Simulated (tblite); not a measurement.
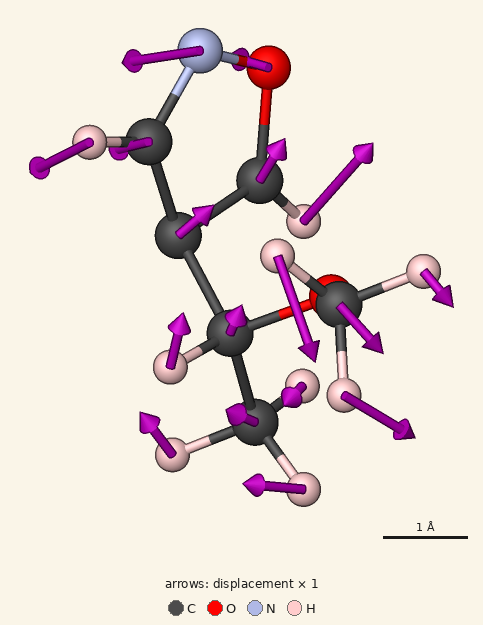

This is a relaxation of C$_{6}$H$_{9}$NO$_{2}$ (charge +1, multiplicity 2). The starting structure is drawn; purple arrows show the displacements, at their true length. The two geometries are superimposed by the best rigid fit.

A ball-and-stick model, seen from a free direction.

Theory: GFN2-xTB geometry optimisation, gas phase in tblite. 

Question: Describe the change and its energy.

Answer: An H atom moves most after the best rigid fit: 1.60 Å. By element the largest moves are H 1.60 Å, N 1.56 Å, C 0.97 Å, O 0.76 Å. Some distances before and after: C–C 1.505 → 1.385 Å, C–O 1.405 → 1.316 Å, N–O 1.381 → 1.334 Å, C–C 1.464 → 1.425 Å. Bond angles that change, for instance: C–C–C 112.0° → 129.4°, C–C–C 113.8° → 127.3°, O–C–H 126.9° → 118.8°. Among other motions, torsion angles change about C–O by about 35°, C–O by about 30°. The energy falls by 1.802 eV in 146 geometry steps. Cost: 1.1 s on 1 thread of Arm Neoverse V1, on a shared host.
